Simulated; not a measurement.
**BH$_{2}$: geometry relaxation**

The run: geometry relaxation of BH$_{2}$, multiplicity 2. Method and program: r2SCAN/def2-SVP, UKS.

Figures and captions count atoms from 1; the log counts them from 0 in places.

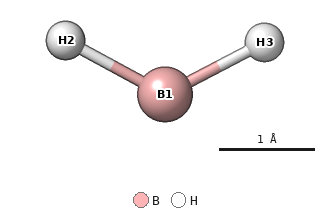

*The input geometry (ball-and-stick view, seen at a tilt; atoms are numbered from 1 in the order of the input).*

Bond lengths as drawn: B–H 1.20 Å.

Input:
```yaml
crystal:
  periodic: [false, false, false]
  atoms:
    - {symbol: B, position_ang: [-0.027300, -0.004000, -0.030800]}
    - {symbol: H, position_ang: [-1.012500, -0.649100, 0.186200]}
    - {symbol: H, position_ang: [0.034200, 0.889600, -0.825600]}
basis:
  gaussian:
    orbitals: def2-SVP
hamiltonian:
  xc: {name: r2SCAN}
magnetization:
  spin_polarized: true
  initial_magnetization: 1
relax: {}
```

Run as:
```bash
dft run in.yaml --threads 1 --pin off --max-ram 3480MiB --events-out events.jsonl --progress --plain --runs-dir runs
```

The program's output:
```
The last accepted step is kept in runs//last_step.txt (removed where the run ends without a failure and the disk answers)
Functional definition: r2SCAN
  name "r2SCAN"
  parameter k0 = 0.174
  parameter k1 = 0.065
  parameter a1 = 4.9479
  exchange = r2scan_x(k0 = k0, k1 = k1, a1 = a1)
  correlation = r2scan_c
270 factors; their error is unknown
mean field evaluation 1: about -703.9972 eV, gradient 6.8e0 eV
mean field evaluation 2: about -704.3307 eV, gradient 2.9e0 eV
mean field evaluation 4: about -704.4005 eV, gradient 1.1e-1 eV
mean field evaluation 8: about -704.3917 eV, gradient 8.2e-3 eV
mean field evaluation 16: about -703.5642 eV, gradient 5.0e0 eV
mean field -704.39173254 eV, -25.8859187171 hartree, gradient 2.3e-5 eV, S^2 0.752211; 1 other end points of the search recorded, 0 dependent functions left out
the calculation of the forces begins
reference -704.39174122 eV, -25.8859190361 hartree; 4, 3 occupied and 20, 21 virtual orbitals, 270 factors
relax step   1: F+E_penalty+E_count = -704.39173254 eV  Δ(F+E_penalty+E_count) = +0.000e0 eV  max|allowed force component| = 1.958e-1 eV/Å  Δτ_max = 0.0000 Å  (32 SCF iters, accepted)
these checks for a lower state are left out or cut short: starts, cluster_reference, orbital_swaps, neighbouring_geometries, increment
270 factors; their error is unknown
mean field -704.40052026 eV, -25.8862416597 hartree, gradient 2.6e-5 eV, S^2 0.752370; 0 other end points of the search recorded, 0 dependent functions left out
the calculation of the forces begins
reference -704.40052895 eV, -25.8862419790 hartree; 4, 3 occupied and 20, 21 virtual orbitals, 270 factors
relax step   2: F+E_penalty+E_count = -704.40052026 eV  Δ(F+E_penalty+E_count) = -8.788e-3 eV  max|allowed force component| = 3.842e-2 eV/Å  Δτ_max = 0.0263 Å  (31 SCF iters, accepted)
these checks for a lower state are left out or cut short: starts, cluster_reference, orbital_swaps, neighbouring_geometries, increment
270 factors; their error is unknown
mean field evaluation 32: about -704.4007 eV, gradient 2.1e-5 eV
mean field -704.40073461 eV, -25.8862495371 hartree, gradient 2.1e-5 eV, S^2 0.752408; 0 other end points of the search recorded, 0 dependent functions left out
the calculation of the forces begins
reference -704.40074330 eV, -25.8862498564 hartree; 4, 3 occupied and 20, 21 virtual orbitals, 270 factors
relax step   3: F+E_penalty+E_count = -704.40073461 eV  Δ(F+E_penalty+E_count) = -2.144e-4 eV  max|allowed force component| = 7.442e-3 eV/Å  Δτ_max = 0.0047 Å  (27 SCF iters, accepted)
```

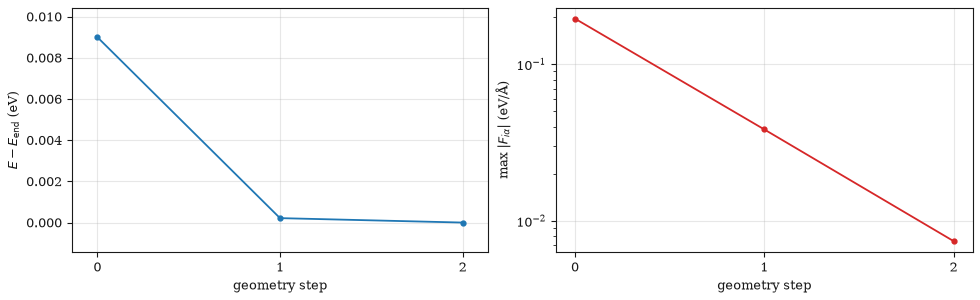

*Progress of the relaxation, step by step (the first geometry is step 0 here and step 1 in the log).*

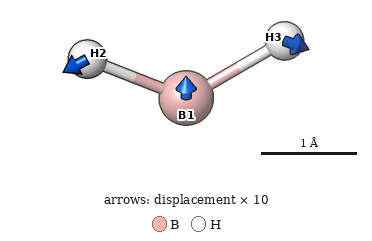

*The starting structure with the displacements as blue arrows, magnified 10 times (ball-and-stick view, seen at a tilt). The two geometries are laid on each other by the best rigid fit.*

Over 2 geometry steps the energy falls by 0.009 eV. Largest force component: 0.2 eV/Å at the start, 0.0074 eV/Å at the end. The largest moves after the best rigid fit, 0.030 Å, are those of H2 and H3. By element the largest moves are H 0.030 Å, B 0.026 Å. Among the contacts that change: B1–H2 1.197 → 1.204 Å. Among the angles that change: H2–B1–H3 124.4° → 128.9°. (Atoms are counted from 1 in the order of the input.)

```
270 factors; their error is unknown
mean field -704.40073461 eV, -25.8862495371 hartree, gradient 2.1e-5 eV, S^2 0.752408; 2 other end points of the search recorded, 0 dependent functions left out
the calculation of the forces begins
reference -704.40074330 eV, -25.8862498564 hartree; 4, 3 occupied and 20, 21 virtual orbitals, 270 factors
Total energy: -704.40074330 eV, -25.8862498564 hartree
Atom 0 at    -0.049146     0.001894    -0.044481 Å, force    -0.007442     0.002024    -0.004675 eV/Å
Atom 1 at    -1.015090    -0.671904     0.206096 Å, force     0.006587     0.003209    -0.000440 eV/Å
Atom 2 at     0.058636     0.906511    -0.831815 Å, force     0.000856    -0.005233     0.005115 eV/Å
Dipole moment:    -0.080101     0.021544    -0.050101 e Å
```

Trajectory as extended XYZ (Å, eV, eV/Å), 3 frames, from step=1 to step=3:
```
3
Properties=species:S:1:pos:R:3:forces:R:3 step=1 energy=-704.39173
B    -0.0273   -0.0040   -0.0308   -0.0853   0.0241  -0.0545
H    -1.0125   -0.6491    0.1862   -0.0827  -0.1958   0.1479
H     0.0342    0.8896   -0.8256    0.1680   0.1716  -0.0934
3
Properties=species:S:1:pos:R:3:forces:R:3 step=2 energy=-704.40052
B    -0.0452    0.0008   -0.0420   -0.0384   0.0106  -0.0243
H    -1.0154   -0.6689    0.2033    0.0138  -0.0132   0.0173
H     0.0550    0.9046   -0.8314    0.0247   0.0026   0.0070
3
Properties=species:S:1:pos:R:3:forces:R:3 step=3 energy=-704.40074
B    -0.0491    0.0019   -0.0445   -0.0074   0.0020  -0.0047
H    -1.0151   -0.6719    0.2061    0.0066   0.0032  -0.0004
H     0.0586    0.9065   -0.8318    0.0009  -0.0052   0.0051
```

Key numbers:

- outcome: converged
- total energy: −25.886250 hartree
- basis functions: 24
- largest force: 0.009 eV/Å
- ⟨S²⟩: 0.752
- SCF solution under orbital rotations: stable
- dipole moment: 0.47 D
- hardware: 1 thread of Arm Neoverse V1, 112 GiB of memory available, shared host
- wall time: 2.8 s
- peak memory: 0.094 GiB
